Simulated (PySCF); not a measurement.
# C₆H₉NO: runs on many settings

Which settings matter for C₆H₉NO (`C=CCNC(=O)C=C`), and how do bad ones show?

Programs: PySCF 2.14.0, with density-fitted response routines of our own. Each step states its level of theory. These are calculated values for one molecule in the gas phase, unless marked as measured. Atoms are numbered from 0 throughout.

## Step 1: Starting geometry

17 atoms, charge 0, multiplicity 1; geometry from: GFN2-xTB.

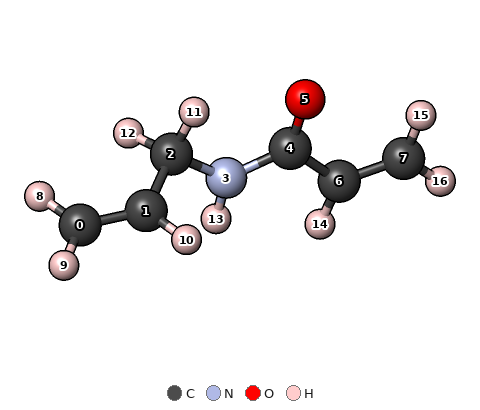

As it starts; carbon dark grey, nitrogen light blue, oxygen red, hydrogen pink, atoms numbered.

## Step 2: Indirect couplings: HCTH407/6-31++G**

What the job is given:

```
{"job": {"kind": "j", "xc": "HCTH407", "basis": "6-31++G**", "grid": 3}, "charge": 0, "multiplicity": 1}
C     -3.459906    -0.063559     0.275150
C     -2.184375    -0.225588     0.572605
C     -1.115429     0.774769     0.257490
N      0.042691     0.153179    -0.346560
C      1.282301     0.232547     0.201020
O      1.506359     0.849237     1.224571
C      2.327084    -0.493773    -0.565470
C      3.584682    -0.514941    -0.151651
H     -3.814537     0.820932    -0.228965
H     -4.205646    -0.794783     0.535360
H     -1.841392    -1.115961     1.082572
H     -0.752143     1.238188     1.182131
H     -1.509568     1.559414    -0.398692
H     -0.104085    -0.376159    -1.191133
H      2.014775    -0.999466    -1.469224
H      3.858976     0.002745     0.753117
H      4.363213    -1.034752    -0.683372
```

Level: HCTH407/6-31++G** indirect spin-spin coupling, non-relativistic, gas phase.

Command:

```sh
OMP_NUM_THREADS=1 python probes_run.py task.json out
```

One launch serves the whole session: the jobs run in the order shown.

Output:

```text
coarse grid: 14248 points
cycle   1  E = -363.8480513299  dE =  1.013e+00  |g| = 9.783e-01  |ddm| = 5.154e+00
cycle   2  E = -360.6376217671  dE =  3.210e+00  |g| = 3.035e+00  |ddm| = 2.486e+01
cycle   3  E = -363.9170358944  dE = -3.279e+00  |g| = 7.562e-01  |ddm| = 2.447e+01
cycle   4  E = -364.0612199429  dE = -1.442e-01  |g| = 1.922e-01  |ddm| = 2.133e+00
cycle   5  E = -364.0609675210  dE =  2.524e-04  |g| = 1.993e-01  |ddm| = 1.031e+00
cycle   6  E = -364.0700472217  dE = -9.080e-03  |g| = 3.570e-02  |ddm| = 4.183e-01
cycle   7  E = -364.0702647169  dE = -2.175e-04  |g| = 2.000e-02  |ddm| = 1.070e-01
cycle   8  E = -364.0703723414  dE = -1.076e-04  |g| = 4.659e-03  |ddm| = 3.450e-02
cycle   9  E = -364.0703777082  dE = -5.367e-06  |g| = 1.355e-03  |ddm| = 1.429e-02
final grid: 200968 points
cycle  10  E = -363.9820244631  dE = -9.402e-05  |g| = 7.654e-03  |ddm| = 2.919e-01
cycle  11  E = -363.9819888116  dE =  3.565e-05  |g| = 1.406e-02  |ddm| = 4.358e-02
cycle  12  E = -363.9820364277  dE = -4.762e-05  |g| = 3.839e-03  |ddm| = 3.599e-02
cycle  13  E = -363.9820399607  dE = -3.533e-06  |g| = 6.173e-04  |ddm| = 1.344e-02
cycle  14  E = -363.9820400164  dE = -5.572e-08  |g| = 3.894e-04  |ddm| = 1.430e-03
cycle  15  E = -363.9820400524  dE = -3.600e-08  |g| = 9.569e-05  |ddm| = 8.294e-04
cycle  16  E = -363.9820400545  dE = -2.113e-09  |g| = 2.123e-05  |ddm| = 1.489e-04
cycle  17  E = -363.9820400546  dE = -1.010e-10  |g| = 7.319e-06  |ddm| = 5.657e-05
converged SCF energy = -363.9820400546

Indirect spin-spin couplings (Hz)
  i      j    bonds     total        FC       PSO       DSO        SD
  0 C    1 C    1     82.870    90.607    -7.880     0.143         -
  0 C    2 C    2      1.058     1.291    -0.200    -0.033         -
  0 C    3 N    3     -2.164    -2.165    -0.068     0.020     0.049
  0 C    6 C    5      0.304     0.312     0.029    -0.038         -
  0 C    8 H    1    158.261   157.350     0.295     0.616         -
  0 C    9 H    1    159.508   158.625     0.306     0.577         -
  0 C   10 H    2     -2.472    -0.805    -1.113    -0.554         -
  0 C   11 H    3      7.595     7.797     0.118    -0.320         -
  0 C   12 H    3      4.408     4.648    -0.264     0.024         -
  0 C   13 H    4     -0.272    -0.257     0.101    -0.116         -
  1 C    2 C    1     55.344    56.275    -1.171     0.240         -
  1 C    3 N    2      0.809     0.645     0.141    -0.019     0.042
  1 C    4 C    3      1.350     1.337     0.036    -0.023         -
  1 C    6 C    4     -0.614    -0.610     0.023    -0.027         -
  1 C    7 C    5      0.390     0.405     0.023    -0.038         -
  1 C    8 H    2     -4.745    -2.861    -1.363    -0.522         -
  1 C    9 H    2     -3.677    -1.908    -1.219    -0.549         -
  1 C   10 H    1    159.364   158.469     0.012     0.883         -
  1 C   11 H    2     -9.039    -9.017     0.018    -0.040         -
  1 C   12 H    2     -2.215    -1.942    -0.154    -0.118         -
  1 C   13 H    3      0.501     0.447    -0.005     0.059         -
  1 C   15 H    6     -0.235    -0.192     0.086    -0.129         -
  1 C   16 H    6     -0.237    -0.190     0.100    -0.147         -
  2 C    3 N    1    -17.684   -17.387     0.232    -0.113    -0.416
  2 C    4 C    2      0.154     0.352    -0.198     0.000         -
  2 C    5 O    3     -0.869    -1.209     0.347    -0.007         -
  2 C    6 C    3      2.187     2.184     0.069    -0.066         -
  2 C    7 C    4      0.313     0.324     0.054    -0.065         -
  2 C    8 H    3      6.596     6.670    -0.125     0.051         -
  2 C    9 H    3     10.601    10.810     0.240    -0.449         -
  2 C   10 H    2      1.803     1.934     0.028    -0.159         -
  2 C   11 H    1    148.821   147.601     0.179     1.040         -
  2 C   12 H    1    147.905   146.594     0.311     1.001         -
  2 C   13 H    2      2.466     2.563     0.300    -0.396         -
  2 C   16 H    5      0.326     0.410     0.164    -0.247         -
  3 N    4 C    1    -22.779   -25.284     2.798    -0.142    -0.152
  3 N    5 O    2      0.301     1.935    -2.275    -0.012     0.653
  3 N    6 C    2     -9.690    -9.816     0.031    -0.013     0.108
  3 N    7 C    3     -1.875    -1.291    -0.270     0.032    -0.346
  3 N    8 H    4      0.654     0.612    -0.037     0.058     0.021
  3 N    9 H    4      0.405     0.397    -0.081     0.098    -0.008
  3 N   10 H    3     -0.986    -1.014     0.051    -0.060     0.037
  3 N   11 H    2      2.283     2.508    -0.174    -0.021    -0.030
  3 N   12 H    2      1.430     1.478    -0.079     0.019     0.012
  3 N   13 H    1    -86.163   -83.449    -1.948    -0.468    -0.298
  3 N   14 H    3      0.284     0.330     0.007    -0.076     0.023
  3 N   15 H    4      0.252     0.262    -0.122     0.119    -0.009
  3 N   16 H    4     -0.174    -0.123    -0.163     0.121    -0.009
  4 C    5 O    1      7.231    -2.493     9.858    -0.134         -
  4 C    6 C    1     76.127    77.412    -1.616     0.331         -
  4 C    7 C    2     -1.079    -1.261     0.173     0.009         -
  4 C    9 H    5      0.230     0.299     0.129    -0.198         -
  4 C   11 H    3      2.675     2.995    -0.524     0.205         -
  4 C   12 H    3      2.672     2.811     0.129    -0.268         -
  4 C   13 H    2      3.381     4.545    -0.804    -0.360         -
  4 C   14 H    2      1.943     2.200    -0.248    -0.009         -
  4 C   15 H    3      6.038     6.125    -0.217     0.131         -
  4 C   16 H    3      9.808     9.982     0.206    -0.380         -
  5 O    6 C    2     -2.308    -2.119    -0.217     0.027         -
  5 O    7 C    3     -1.781    -1.581    -0.206     0.006         -
  5 O   11 H    4      0.915     0.740     0.445    -0.270         -
  5 O   12 H    4     -0.215    -0.425     0.089     0.122         -
  5 O   13 H    3      1.565    -0.202     1.333     0.435         -
  5 O   14 H    3     -0.894    -1.242     0.019     0.328         -
  5 O   15 H    4      0.340     0.453     0.050    -0.164         -
  5 O   16 H    4      0.298     0.359    -0.269     0.209         -
  6 C    7 C    1     86.627    94.402    -7.933     0.158         -
  6 C    8 H    6     -0.156    -0.116     0.095    -0.135         -
  6 C   11 H    4     -0.594    -0.500     0.173    -0.267         -
  6 C   12 H    4     -1.117    -1.044     0.162    -0.235         -
  6 C   13 H    3      0.356     0.278    -0.136     0.215         -
  6 C   14 H    1    153.213   152.128     0.149     0.936         -
  6 C   15 H    2     -5.902    -3.989    -1.475    -0.438         -
  6 C   16 H    2     -3.307    -1.564    -1.220    -0.523         -
  7 C   12 H    5      0.825     0.915     0.148    -0.239         -
  7 C   13 H    4     -0.161    -0.184     0.312    -0.289         -
  7 C   14 H    2     -4.633    -2.860    -1.232    -0.541         -
  7 C   15 H    1    166.521   166.009    -0.126     0.638         -
  7 C   16 H    1    159.737   159.143     0.018     0.575         -
  8 H    9 H    2     -5.065    -4.270     2.778    -3.572         -
  8 H   10 H    3     13.802    15.403     1.715    -3.315         -
  8 H   11 H    4     -3.596    -3.319     0.544    -0.821         -
  8 H   12 H    4     -0.417    -0.891    -1.139     1.613         -
  8 H   15 H    8     -0.164     0.003     0.355    -0.521         -
  8 H   16 H    8     -0.168     0.002     0.355    -0.526         -
  9 H   10 H    3      9.405     9.924     0.189    -0.708         -
  9 H   11 H    4     -3.814    -3.284     0.990    -1.520         -
  9 H   12 H    4     -1.314    -0.692     1.034    -1.655         -
  9 H   13 H    5     -0.163     0.070     0.477    -0.710         -
  9 H   15 H    8     -0.171    -0.005     0.348    -0.514         -
  9 H   16 H    8     -0.158     0.003     0.333    -0.495         -
 10 H   11 H    3      2.545     2.650     0.480    -0.585         -
 10 H   12 H    3      7.108     8.064     1.858    -2.815         -
 11 H   12 H    2    -17.340   -16.981     1.487    -1.846         -
 11 H   13 H    3      8.629     9.646     2.523    -3.540         -
 11 H   14 H    5     -0.339     0.028     0.908    -1.275         -
 11 H   16 H    6     -0.242     0.075     0.664    -0.981         -
 12 H   13 H    3      0.818     1.033     0.708    -0.923         -
 12 H   15 H    6     -0.694    -0.436     0.563    -0.821         -
 12 H   16 H    6     -0.705    -0.427     0.589    -0.867         -
 13 H   14 H    4      0.241    -0.604    -1.729     2.574         -
 13 H   15 H    5     -0.274     0.158     0.958    -1.390         -
 14 H   15 H    3     13.727    15.338     1.633    -3.244         -
 14 H   16 H    3      9.417     9.944     0.212    -0.739         -
 15 H   16 H    2     -4.701    -3.833     2.704    -3.573         -
```

Run time: 57 s. Hardware: 1 thread of Arm Neoverse V1, shared host; peak memory 0.72 GiB.

This basis has no tight s functions, so the Fermi-contact terms are rough.

A choice of the couplings up to four bonds, sorted by the number of bonds, with means over like pairs; isotopes 13C, 1H, 15N, 17O:

```tsv
pair	bonds	J (Hz)	Fermi contact (Hz)	dihedral (°)
C7–H15	1	166.5	166.0	–
C7–H16	1	159.7	159.1	–
C0–H9	1	159.5	158.6	–
C1–H10	1	159.4	158.5	–
C0–H8	1	158.3	157.3	–
C6–H14	1	153.2	152.1	–
C2–H11	1	148.4	147.1	–
C6–C7	1	86.6	94.4	–
N3–H13	1	-86.2	-83.4	–
H11–H12	2	-17.3	-17.0	–
N3–C6	2	-9.7	-9.8	–
C6–H15	2	-5.9	-4.0	–
C1–H11	2	-5.6	-5.5	–
H8–H9	2	-5.1	-4.3	–
C1–H8	2	-4.7	-2.9	–
H15–H16	2	-4.7	-3.8	–
C7–H14	2	-4.6	-2.9	–
C1–H9	2	-3.7	-1.9	–
H8–H10	3	13.8	15.4	180
H14–H15	3	13.7	15.3	180
C2–H9	3	10.6	10.8	-179
C4–H16	3	9.8	10.0	180
H14–H16	3	9.4	9.9	0
H9–H10	3	9.4	9.9	1
C2–H8	3	6.6	6.7	0
C4–H15	3	6.0	6.1	0
C0–H11	3	6.0	6.2	–
H9–H11	4	-2.6	-2.0	–
H8–H11	4	-2.0	-2.1	–
```

The spin-dipole term was solved for some atoms only; pairs without it lack that part.

The response was solved for the nuclei of C, H, N alone, so couplings that need other nuclei can be missing.

Quadrupole couplings from the field gradients of the same density:

```tsv
atom	isotope	eQq/h (MHz)	η
O5	17O	8.282	0.33
N3	14N	-4.231	0.05
```

## Step 3: Spin-spin couplings: OLYP/pcSseg-0

The job, as its differences from that of step 2:

```diff
@@ -1,2 +1,2 @@
-{"job": {"kind": "j", "xc": "HCTH407", "basis": "6-31++G**", "grid": 3}, "charge": 0, "multiplicity": 1}
+{"job": {"kind": "j", "xc": "OLYP", "basis": "pcSseg-0", "scf": {"conv": 1e-08}}, "charge": 0, "multiplicity": 1}
 C     -3.459906    -0.063559     0.275150
```

With the program's defaults for keys left out, this is: OLYP/pcSseg-0 indirect spin-spin coupling, non-relativistic, gas phase.

Output:

```text
final grid: 137800 points
cycle   1  E = -362.8522662339  dE =  9.678e-01  |g| = 9.052e-01  |ddm| = 4.320e+00
cycle   2  E = -360.9813118277  dE =  1.871e+00  |g| = 2.837e+00  |ddm| = 7.276e+00
cycle   3  E = -362.9862885293  dE = -2.005e+00  |g| = 4.080e-01  |ddm| = 6.685e+00
cycle   4  E = -363.0197135736  dE = -3.343e-02  |g| = 2.306e-01  |ddm| = 7.698e-01
cycle   5  E = -363.0303655455  dE = -1.065e-02  |g| = 8.000e-02  |ddm| = 2.398e-01
cycle   6  E = -363.0317623563  dE = -1.397e-03  |g| = 2.025e-02  |ddm| = 9.844e-02
cycle   7  E = -363.0318517351  dE = -8.938e-05  |g| = 9.128e-03  |ddm| = 2.732e-02
cycle   8  E = -363.0318728591  dE = -2.112e-05  |g| = 2.269e-03  |ddm| = 1.063e-02
cycle   9  E = -363.0318740880  dE = -1.229e-06  |g| = 6.813e-04  |ddm| = 4.063e-03
cycle  10  E = -363.0318741908  dE = -1.028e-07  |g| = 2.904e-04  |ddm| = 1.111e-03
cycle  11  E = -363.0318742109  dE = -2.004e-08  |g| = 1.325e-04  |ddm| = 4.398e-04
cycle  12  E = -363.0318742157  dE = -4.835e-09  |g| = 2.433e-05  |ddm| = 1.590e-04
converged SCF energy = -363.0318742157

Indirect spin-spin couplings (Hz)
  i      j    bonds     total        FC       PSO       DSO        SD
  0 C    1 C    1    151.700   160.853    -9.310     0.157         -
  0 C    2 C    2      1.533     1.808    -0.246    -0.029         -
  0 C    3 N    3     -3.782    -3.786    -0.070     0.019     0.055
  0 C    5 O    5     -0.308    -0.360     0.026     0.026         -
  0 C    6 C    5      0.512     0.530     0.020    -0.037         -
  0 C    8 H    1    161.311   159.936     0.670     0.704         -
  0 C    9 H    1    167.979   166.651     0.660     0.667         -
  0 C   10 H    2     -5.539    -3.616    -1.408    -0.515         -
  0 C   11 H    3      7.686     7.989     0.001    -0.303         -
  0 C   12 H    3      5.738     6.024    -0.323     0.037         -
  0 C   13 H    4     -0.287    -0.239     0.060    -0.109         -
  1 C    2 C    1     81.327    82.283    -1.202     0.246         -
  1 C    3 N    2      0.684     0.508     0.146    -0.019     0.048
  1 C    4 C    3      2.134     2.135     0.022    -0.023         -
  1 C    5 O    4     -0.634    -0.651     0.004     0.013         -
  1 C    6 C    4     -1.029    -1.019     0.018    -0.027         -
  1 C    7 C    5      0.490     0.515     0.013    -0.037         -
  1 C    8 H    2     -7.797    -5.644    -1.671    -0.482         -
  1 C    9 H    2     -6.148    -4.118    -1.519    -0.511         -
  1 C   10 H    1    166.922   165.406     0.549     0.967         -
  1 C   11 H    2    -12.295   -12.334     0.055    -0.016         -
  1 C   12 H    2     -5.212    -4.890    -0.234    -0.088         -
  1 C   13 H    3      1.068     1.007    -0.006     0.067         -
  1 C   15 H    6     -0.266    -0.188     0.050    -0.129         -
  1 C   16 H    6     -0.275    -0.190     0.060    -0.145         -
  2 C    3 N    1    -25.718   -25.312     0.176    -0.116    -0.466
  2 C    4 C    2      0.613     0.888    -0.277     0.002         -
  2 C    5 O    3     -2.541    -3.015     0.482    -0.008         -
  2 C    6 C    3      3.211     3.216     0.059    -0.065         -
  2 C    7 C    4      1.240     1.268     0.036    -0.064         -
  2 C    8 H    3      9.173     9.247    -0.135     0.061         -
  2 C    9 H    3     13.658    13.983     0.110    -0.435         -
  2 C   10 H    2     -0.563    -0.429    -0.002    -0.132         -
  2 C   11 H    1    138.897   137.021     0.742     1.134         -
  2 C   12 H    1    141.114   139.101     0.922     1.091         -
  2 C   13 H    2      0.068     0.273     0.151    -0.356         -
  2 C   16 H    5      0.291     0.442     0.092    -0.243         -
  3 N    4 C    1    -31.739   -34.728     3.198    -0.147    -0.062
  3 N    5 O    2      3.726     5.879    -3.123    -0.010     0.980
  3 N    6 C    2    -19.864   -19.995     0.046    -0.014     0.099
  3 N    7 C    3     -2.758    -2.139    -0.303     0.031    -0.347
  3 N    8 H    4      0.740     0.686    -0.025     0.056     0.022
  3 N    9 H    4      0.493     0.463    -0.056     0.096    -0.009
  3 N   10 H    3     -1.545    -1.559     0.045    -0.061     0.030
  3 N   11 H    2      3.297     3.523    -0.179    -0.032    -0.015
  3 N   12 H    2      1.653     1.759    -0.119     0.010     0.003
  3 N   13 H    1    -89.103   -86.065    -2.508    -0.555     0.025
  3 N   14 H    3     -0.277    -0.216     0.004    -0.082     0.016
  3 N   15 H    4      0.323     0.280    -0.076     0.116     0.003
  3 N   16 H    4     -0.199    -0.189    -0.121     0.117    -0.006
  4 C    5 O    1     40.454    27.662    12.947    -0.155         -
  4 C    6 C    1    116.949   118.401    -1.783     0.331         -
  4 C    7 C    2     -4.291    -4.516     0.215     0.011         -
  4 C    9 H    5      0.223     0.353     0.064    -0.194         -
  4 C   11 H    3      4.088     4.457    -0.586     0.216         -
  4 C   12 H    3      2.503     2.763    -0.004    -0.257         -
  4 C   13 H    2      1.275     2.643    -1.047    -0.322         -
  4 C   14 H    2      0.672     0.928    -0.260     0.004         -
  4 C   15 H    3      8.597     8.692    -0.235     0.140         -
  4 C   16 H    3     12.918    13.187     0.101    -0.369         -
  5 O    6 C    2     -6.228    -5.937    -0.315     0.023         -
  5 O    7 C    3     -3.877    -3.661    -0.221     0.004         -
  5 O    8 H    6      0.175     0.092    -0.002     0.085         -
  5 O    9 H    6      0.150     0.055    -0.004     0.099         -
  5 O   11 H    4      1.245     1.119     0.392    -0.266         -
  5 O   12 H    4     -0.632    -0.927     0.180     0.114         -
  5 O   13 H    3      1.631    -0.435     1.650     0.415         -
  5 O   14 H    3     -1.496    -1.894     0.084     0.314         -
  5 O   15 H    4      0.334     0.402     0.094    -0.162         -
  5 O   16 H    4      0.324     0.361    -0.237     0.201         -
  6 C    7 C    1    153.359   162.456    -9.268     0.171         -
  6 C    8 H    6     -0.204    -0.129     0.058    -0.133         -
  6 C    9 H    6     -0.193    -0.118     0.057    -0.132         -
  6 C   11 H    4     -0.768    -0.613     0.108    -0.263         -
  6 C   12 H    4     -1.171    -1.034     0.094    -0.231         -
  6 C   13 H    3      1.077     0.947    -0.091     0.220         -
  6 C   14 H    1    163.872   162.192     0.664     1.016         -
  6 C   15 H    2     -8.952    -6.794    -1.758    -0.399         -
  6 C   16 H    2     -4.994    -3.018    -1.490    -0.486         -
  7 C   11 H    5     -0.199    -0.064     0.081    -0.217         -
  7 C   12 H    5      0.588     0.744     0.078    -0.234         -
  7 C   14 H    2     -7.378    -5.365    -1.509    -0.505         -
  7 C   15 H    1    169.046   168.086     0.230     0.730         -
  7 C   16 H    1    169.757   168.751     0.338     0.669         -
  8 H    9 H    2     -5.565    -3.842     1.599    -3.322         -
  8 H   10 H    3      9.396    11.856     0.742    -3.202         -
  8 H   11 H    4     -2.815    -2.306     0.258    -0.766         -
  8 H   12 H    4      0.172    -0.631    -0.804     1.607         -
  8 H   13 H    5     -0.203     0.052     0.107    -0.362         -
  8 H   14 H    7     -0.222     0.006     0.168    -0.396         -
  8 H   15 H    8     -0.310     0.001     0.202    -0.514         -
  8 H   16 H    8     -0.310     0.001     0.204    -0.515         -
  9 H   10 H    3      7.237     8.019    -0.169    -0.613         -
  9 H   11 H    4     -3.200    -2.281     0.546    -1.465         -
  9 H   12 H    4     -1.667    -0.620     0.551    -1.598         -
  9 H   13 H    5     -0.359     0.065     0.261    -0.684         -
  9 H   14 H    7     -0.231     0.008     0.170    -0.409         -
  9 H   15 H    8     -0.309    -0.003     0.198    -0.505         -
  9 H   16 H    8     -0.291     0.002     0.190    -0.484         -
 10 H   11 H    3      1.846     2.116     0.225    -0.495         -
 10 H   12 H    3      4.757     6.361     1.106    -2.709         -
 10 H   13 H    4     -0.158    -0.079    -0.006    -0.074         -
 10 H   15 H    7     -0.192     0.008     0.122    -0.322         -
 10 H   16 H    7     -0.258     0.011     0.177    -0.446         -
 11 H   12 H    2    -14.254   -13.467     0.807    -1.594         -
 11 H   13 H    3      5.445     7.475     1.366    -3.396         -
 11 H   14 H    5     -0.675     0.029     0.538    -1.243         -
 11 H   15 H    6     -0.278     0.039     0.178    -0.494         -
 11 H   16 H    6     -0.535     0.042     0.384    -0.962         -
 12 H   13 H    3      0.437     0.976     0.273    -0.812         -
 12 H   14 H    5     -0.309     0.098     0.299    -0.706         -
 12 H   15 H    6     -0.761    -0.269     0.314    -0.805         -
 12 H   16 H    6     -0.778    -0.267     0.336    -0.848         -
 13 H   14 H    4      1.156    -0.318    -1.079     2.552         -
 13 H   15 H    5     -0.700     0.111     0.536    -1.347         -
 13 H   16 H    5     -0.277     0.183     0.344    -0.804         -
 14 H   15 H    3      9.265    11.698     0.700    -3.134         -
 14 H   16 H    3      7.098     7.887    -0.140    -0.649         -
 15 H   16 H    2     -5.457    -3.665     1.525    -3.316         -
```

Wall time 15 s (1 thread of Arm Neoverse V1, shared host); peak memory 0.46 GiB.

This basis has no tight s functions, so the Fermi-contact terms are rough.

In short: J(C7,H16) 169.8 Hz, J(C7,H15) 169.0 Hz, J(C0,H9) 168.0 Hz (means over like pairs).

[end of part 1 of 2]
